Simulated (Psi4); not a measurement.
**Geometry relaxation, with input and output: PH (part 1 of 2)**

- system: PH, multiplicity 3
- method: PBE/3-21G, UKS, dispersion D3(BJ) (Psi4 1.11)

The geometry comes from this level: PBE0-D4/def2-TZVP.

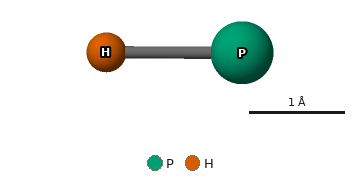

**Figure 1.** The starting structure (ball-and-stick view, seen at a tilt).

## The input (input.dat)
```
memory 1.6 GB

molecule mol {
  0 3
  P
  H 1 R2

  R2 = 1.42829
}

set {
  basis 3-21G
  reference uks
  geom_maxiter 60
}

optimize("pbe-d3(bj)")
print_variables()
```

Run on 1 thread of Intel Xeon @ 2.50GHz (Skylake/Cascade Lake), 12 GiB of memory available, shared host.

Launched with:
```bash
psi4 -n 1 input.dat output.dat
```

## Log
```
Psi4 1.11 release

gradient() will perform analytic gradient computation.

   => Loading Basis Set <=

    Name: 3-21G
    Role: ORBITAL
    Keyword: BASIS

   => PBE-D3(BJ): Empirical Dispersion <=

        s6 =       1.000000
        s8 =       0.787500
        a1 =       0.428900
        a2 =       4.440700

         ---------------------------------------------------------
                                   SCF
                              UKS Reference
                        1 Threads,   1525 MiB Core
         ---------------------------------------------------------

  ==> Geometry <==

    Molecular point group: c2v
    Full point group: C_inf_v

    Geometry (in Angstrom), charge = 0, multiplicity = 3:

       Center              X                  Y                   Z               Mass
    ------------   -----------------  -----------------  -----------------  -----------------
         P            0.000000000000     0.000000000000    -0.045009224023    30.973761998420
         H            0.000000000000     0.000000000000     1.383280775977     1.007825032230

  Running in c2v symmetry.

  Rotational constants: A = ************  B =      8.46612  C =      8.46612 [cm^-1]
  Rotational constants: A = ************  B = 253808.00841  C = 253808.00841 [MHz]
  Nuclear repulsion =    5.557455530774563

  Charge       = 0
  Multiplicity = 3
  Electrons    = 16
  Nalpha       = 9
  Nbeta        = 7

  ==> Algorithm <==

  SCF Algorithm Type is DF.
  DIIS enabled.
  MOM disabled.
  Fractional occupation disabled.
  Guess Type is SAD.
  Energy threshold   = 1.00e-08
  Density threshold  = 1.00e-08
  Integral threshold = 1.00e-12

  ==> Primary Basis <==

  Basis Set: 3-21G
    Blend: 3-21G
    Number of shells: 9
    Number of basis functions: 15
    Number of Cartesian functions: 15
    Spherical Harmonics?: false
    Max angular momentum: 1

  ==> DFT Potential <==

   => LibXC <=

    Version 7.1.2

   => Composite Functional: PBE-D3BJ2B <=

    PBE GGA Exchange-Correlation Functional

    Deriv               =              1
    GGA                 =           TRUE
    Meta                =          FALSE

    Exchange Hybrid     =          FALSE
    MP2 Hybrid          =          FALSE

   => Exchange Functionals <=

    1.0000     XC_GGA_X_PBE

   => Correlation Functionals <=

    1.0000     XC_GGA_C_PBE

   => LibXC Density Thresholds  <==

    XC_GGA_C_PBE:  1.00E-12
    XC_GGA_X_PBE:  1.00E-15

   => Molecular Quadrature <=

    Radial Scheme          =       TREUTLER
    Pruning Scheme         =           NONE
    Nuclear Scheme         =       TREUTLER

    Blocking Scheme        =         OCTREE
    BS radius alpha        =              1
    Pruning alpha          =              1
    Radial Points          =             75
    Spherical Points       =            302
    Total Points           =          42626
    Total Blocks           =            381
    Max Points             =            254
    Max Functions          =             15
    Weights Tolerance      =       1.00E-15

   => Loading Basis Set <=

    Name: (3-21G AUX)
    Role: JKFIT
    Keyword: DF_BASIS_SCF

  ==> Integral Setup <==

  DFHelper Memory: AOs need 0.001 GiB; user supplied 1.101 GiB.
  SCF_SUBTYPE=INCORE selected. In-core MEM_DF algorithm will be used.
  Using in-core AOs.

  ==> MemDFJK: Density-Fitted J/K Matrices <==

    J tasked:                   Yes
    K tasked:                    No
    wK tasked:                   No
    Memory [MiB]:              1127
    Algorithm:                 Core
    Schwarz Cutoff:           1E-12
    Mask sparsity (%):       0.0000
    Fitting Condition:        1E-10

   => Auxiliary Basis Set <=

  Basis Set: (3-21G AUX)
    Blend: DEF2-UNIVERSAL-JKFIT
    Number of shells: 44
    Number of basis functions: 175
    Number of Cartesian functions: 175
    Spherical Harmonics?: false
    Max angular momentum: 4

  Cached 100.0% of DFT collocation blocks in 0.017 [GiB].

  Minimum eigenvalue in the overlap matrix is 7.0935374199E-02.
  Reciprocal condition number of the overlap matrix is 2.4839811456E-02.
    Using symmetric orthogonalization.

  ==> Pre-Iterations <==

  SCF Guess: Superposition of Atomic Densities via on-the-fly atomic UHF (no occupation information).

   -------------------------
    Irrep   Nso     Nmo
   -------------------------
     A1         9       9
     A2         0       0
     B1         3       3
     B2         3       3
   -------------------------
    Total      15      15
   -------------------------

  ==> Iterations <==

                           Total Energy        Delta E     RMS |[F,P]|

   @DF-UKS iter SAD:  -339.68635725797333   -3.39686e+02   0.00000e+00
   @DF-UKS iter   1:  -339.94906499022784   -2.62708e-01   1.59023e-02 DIIS/ADIIS
   @DF-UKS iter   2:  -339.95510383647718   -6.03885e-03   1.25696e-02 DIIS/ADIIS
   @DF-UKS iter   3:  -339.96649441503905   -1.13906e-02   1.74200e-03 DIIS/ADIIS
   @DF-UKS iter   4:  -339.96680998170945   -3.15567e-04   1.94286e-04 DIIS/ADIIS
   @DF-UKS iter   5:  -339.96681539850431   -5.41679e-06   3.35377e-05 DIIS
   @DF-UKS iter   6:  -339.96681560607345   -2.07569e-07   3.78860e-06 DIIS
   @DF-UKS iter   7:  -339.96681560942926   -3.35581e-09   2.74308e-07 DIIS
   @DF-UKS iter   8:  -339.96681560944739   -1.81331e-11   2.60435e-08 DIIS
   @DF-UKS iter   9:  -339.96681560944756   -1.70530e-13   1.12857e-09 DIIS
  Energy and wave function converged.

  ==> Post-Iterations <==

   Electrons on quadrature grid:
      Nalpha   =    9.0000000115 ; deviation = 1.155e-08
      Nbeta    =    7.0000000177 ; deviation = 1.771e-08
      Ntotal   =   16.0000000293 ; deviation = 2.925e-08

   @Spin Contamination Metric:   2.744248469E-03
   @S^2 Expected:                2.000000000E+00
   @S^2 Observed:                2.002744248E+00
   @S   Expected:                1.000000000E+00
   @S   Observed:                1.000000000E+00

    Orbital Energies [Eh]
    ---------------------

    Alpha Occupied:

       1A1   -75.784901     2A1    -6.281957     1B1    -4.505665
       1B2    -4.505665     3A1    -4.500414     4A1    -0.571906
       5A1    -0.309086     2B1    -0.224095     2B2    -0.224095

    Alpha Virtual:

       6A1     0.031726     7A1     0.331038     3B2     0.390889
       3B1     0.390889     8A1     0.395596     9A1     0.927645

    Beta Occupied:

       1A1   -75.777846     2A1    -6.273861     3A1    -4.495445
       1B1    -4.492851     1B2    -4.492851     4A1    -0.519521
       5A1    -0.282362

    Beta Virtual:

       2B1    -0.143132     2B2    -0.143132     6A1     0.054341
       7A1     0.378324     8A1     0.418130     3B2     0.444825
       3B1     0.444825     9A1     0.927527

    Final Occupation by Irrep:
             A1    A2    B1    B2
    DOCC [     5,    0,    1,    1 ]
    SOCC [     0,    0,    1,    1 ]
    NA   [     5,    0,    2,    2 ]
    NB   [     5,    0,    1,    1 ]

  @DF-UKS Final Energy:  -339.96681560944756

   => Energetics <=

    Nuclear Repulsion Energy =              5.5574555307745630
    One-Electron Energy =                -481.2785944938300418
    Two-Electron Energy =                 159.0881621161890394
    DFT Exchange-Correlation Energy =     -23.3334344479081288
    Empirical Dispersion Energy =          -0.0004043146730147
    VV10 Nonlocal Energy =                  0.0000000000000000
    Total Energy =                       -339.9668156094475648

  UHF NO Occupations:
  HONO-2 :    5 A1 1.9986688
  HONO-1 :    2 B2 1.0000000
  HONO-0 :    2 B1 1.0000000
  LUNO+0 :    6 A1 0.0013312
  LUNO+1 :    7 A1 0.0000414
  LUNO+2 :    3 B2 0.0000002
  LUNO+3 :    3 B1 0.0000002

Computation Completed

Properties will be evaluated at   0.000000,   0.000000,   0.000000 [a0]

Properties computed using the SCF density matrix

 Multipole Moments:

 ------------------------------------------------------------------------------------
     Multipole            Electronic (a.u.)      Nuclear  (a.u.)        Total (a.u.)
 ------------------------------------------------------------------------------------

 L = 1.  Multiply by 2.5417464519 to convert [e a0] to [Debye]
 Dipole X            :          0.0000000            0.0000000            0.0000000
 Dipole Y            :          0.0000000            0.0000000            0.0000000
 Dipole Z            :         -0.9893720            1.3381952            0.3488232
 Magnitude           :                                                    0.3488232

 ------------------------------------------------------------------------------------

	total time  =          3 seconds =       0.05 minutes

         ------------------------------------------------------------
                                   SCF GRAD
         ------------------------------------------------------------

  ==> Geometry <==

    Molecular point group: c2v
    Full point group: C_inf_v

    Geometry (in Angstrom), charge = 0, multiplicity = 3:

       Center              X                  Y                   Z               Mass
    ------------   -----------------  -----------------  -----------------  -----------------
         P            0.000000000000     0.000000000000    -0.045009224023    30.973761998420
         H            0.000000000000     0.000000000000     1.383280775977     1.007825032230

  Nuclear repulsion =    5.557455530774563

  ==> Basis Set <==

  Basis Set: 3-21G
    Blend: 3-21G
    Number of shells: 9
    Number of basis functions: 15
    Number of Cartesian functions: 15
    Spherical Harmonics?: false
    Max angular momentum: 1

  ==> DFJKGrad: Density-Fitted SCF Gradients <==

    Gradient:                    1
    J tasked:                  Yes
    K tasked:                   No
    wK tasked:                  No
    Integrals threads:           1
    Memory [MiB]:             1144
    Schwarz Cutoff:          1E-12
    Fitting Condition:       1E-10

   => Auxiliary Basis Set <=

  Basis Set: (3-21G AUX)
    Blend: DEF2-UNIVERSAL-JKFIT
    Number of shells: 44
    Number of basis functions: 175
    Number of Cartesian functions: 175
    Spherical Harmonics?: false
    Max angular momentum: 4

   => Molecular Quadrature <=

    Radial Scheme          =       TREUTLER
    Pruning Scheme         =           NONE
    Nuclear Scheme         =       TREUTLER

    Blocking Scheme        =         OCTREE
    BS radius alpha        =              1
    Pruning alpha          =              1
    Radial Points          =             75
    Spherical Points       =            302
    Total Points           =          42626
    Total Blocks           =            381
    Max Points             =            254
    Max Functions          =             15
    Weights Tolerance      =       1.00E-15

  -Total Gradient:
     Atom            X                  Y                   Z
    ------   -----------------  -----------------  -----------------
       1        0.000000000000     0.000000000000     0.017218060513
       2        0.000000000000    -0.000000000000    -0.017230101570

	total time  =          1 seconds =       0.02 minutes

    			-----------------------------------------

    			 OPTKING 3.0: for geometry optimizations

    			        with contributions from

    			-----------------------------------------

	                            ===> Fragment 1 <==

	 Z (Atomic Numbers)          Masses                          Geom
	      15.000000            30.973762          0.00000000  0.00000000 -0.08505511
	       1.000000             1.007825          0.00000000  0.00000000  2.61402182

	 - Coordinate -           - BOHR/RAD -       - ANG/DEG -
	 R(1,2)           =         2.699077           1.428290

	        --- Internal Coordinate Step in ANG or DEG, aJ/ANG or AJ/DEG ---
	-------------------------------------------------------------------------------
	           Coordinate      Previous         Force          Change          New
	           ----------      --------        ------          ------        ------
	               R(1,2)       1.42829        0.14190        0.04425       1.47254
	-------------------------------------------------------------------------------

	                                 ==> Convergence Check <==

	Measures of convergence in internal coordinates in au.

	Criteria marked as inactive (o), active & met (*), and active & unmet ( ).

	----------------------------------------------------------------------------------------------~
	   Step    Total Energy     Delta E     Max Force     RMS Force      Max Disp      RMS Disp   ~
	----------------------------------------------------------------------------------------------~
	  Convergence Criteria     1.00e-06 *    3.00e-04 *             o    1.20e-03 *             o~
	----------------------------------------------------------------------------------------------~
	     1    -339.96681561   -3.40e+02      1.72e-02      1.72e-02 o    8.36e-02      8.36e-02 o  ~
	----------------------------------------------------------------------------------------------

Next Geometry in Ang
	Fragment 1 (Ang)

	    P   0.0000000000   0.0000000000  -0.0671356429
	    H   0.0000000000   0.0000000000   1.4054071949

    Structure for next step:
    Molecular point group: c2v
    Full point group: C_inf_v

    Geometry (in Angstrom), charge = 0, multiplicity = 3:

    P
    H             1          R2

    R2        =    1.4725428378

gradient() will perform analytic gradient computation.

  ==> Geometry <==

    Molecular point group: c2v
    Full point group: C_inf_v

    Geometry (in Angstrom), charge = 0, multiplicity = 3:

       Center              X                  Y                   Z               Mass
    ------------   -----------------  -----------------  -----------------  -----------------
         P            0.000000000000     0.000000000000    -0.046403748867    30.973761998420
         H            0.000000000000     0.000000000000     1.426139088915     1.007825032230

  Running in c2v symmetry.

  Rotational constants: A = ************  B =      7.96492  C =      7.96492 [cm^-1]
  Rotational constants: A = ************  B = 238782.35819  C = 238782.35819 [MHz]
  Nuclear repulsion =    5.390442951053541

  Charge       = 0
  Multiplicity = 3
  Electrons    = 16
  Nalpha       = 9
  Nbeta        = 7

  ==> Algorithm <==

  SCF Algorithm Type is DF.
  DIIS enabled.
  MOM disabled.
  Fractional occupation disabled.
  Guess Type is READ.
  Energy threshold   = 1.00e-08
  Density threshold  = 1.00e-08
  Integral threshold = 1.00e-12

   => Molecular Quadrature <=

    Radial Scheme          =       TREUTLER
    Pruning Scheme         =           NONE
    Nuclear Scheme         =       TREUTLER

    Blocking Scheme        =         OCTREE
    BS radius alpha        =              1
    Pruning alpha          =              1
    Radial Points          =             75
    Spherical Points       =            302
    Total Points           =          42631
    Total Blocks           =            382
    Max Points             =            256
    Max Functions          =             15
    Weights Tolerance      =       1.00E-15

   => Loading Basis Set <=

    Name: 3-21G
    Role: ORBITAL
    Keyword: BASIS

  Reading orbitals from file scr/output.180.npy, no projection.

   => Auxiliary Basis Set <=

  Basis Set: (3-21G AUX)
    Blend: DEF2-UNIVERSAL-JKFIT
    Number of shells: 44
    Number of basis functions: 175
    Number of Cartesian functions: 175
    Spherical Harmonics?: false
    Max angular momentum: 4

  Cached 100.0% of DFT collocation blocks in 0.017 [GiB].

  Minimum eigenvalue in the overlap matrix is 7.5171853549E-02.
  Reciprocal condition number of the overlap matrix is 2.6679505797E-02.
    Using symmetric orthogonalization.

  ==> Pre-Iterations <==

  SCF Guess: Orbitals guess was supplied from a previous computation.

   -------------------------------------------------------
    Irrep   Nso     Nmo     Nalpha   Nbeta   Ndocc  Nsocc
   -------------------------------------------------------
     A1         9       9       5       5       5       0
     A2         0       0       0       0       0       0
     B1         3       3       2       1       1       1
     B2         3       3       2       1       1       1
   -------------------------------------------------------
    Total      15      15       9       7       7       2
   -------------------------------------------------------

  ==> Iterations <==

                           Total Energy        Delta E     RMS |[F,P]|
```

Time and hardware: the Psi4 run behind this (2 atoms in its input) needed 8.4 s of wall time on one thread of Intel Xeon Platinum 8259CL (Skylake/Cascade Lake). The machine was shared with other jobs.
